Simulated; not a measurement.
# Li interstitial in BAs: how the atoms around it move

A Li interstitial in BAs, a crystal with space group F4̄3m: neutral, in a supercell of 55 atoms whose total spin moment was set to 1 μB. The atoms were relaxed with r²SCAN.

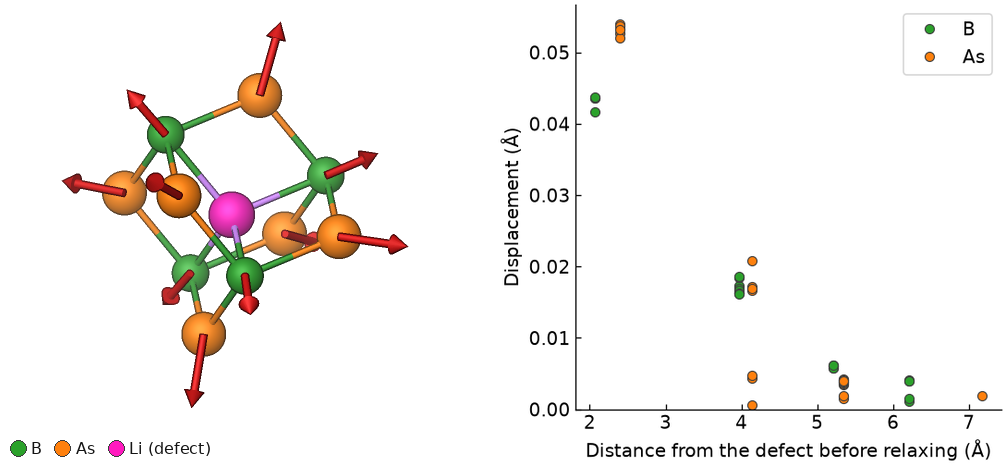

Left: the surroundings of the defect before relaxing, with arrows 28 times as long as the displacements. Right: how far each other atom moves.

The nearest neighbours of the Li atom are four B. Their distance from it grows from 2.07 to 2.11 Å on average. The largest displacement of another atom is 0.05 Å; beyond 5.1 Å, half the shortest distance between a defect and its periodic image, no atom moves by more than 0.01 Å.

Run time: 18 min on 4 threads of Arm Neoverse V1, shared host (relaxation of atoms, r2SCAN, spin-polarised, LiB27As27, 55 atoms, k-mesh 2×2×2, cutoff 500 eV).
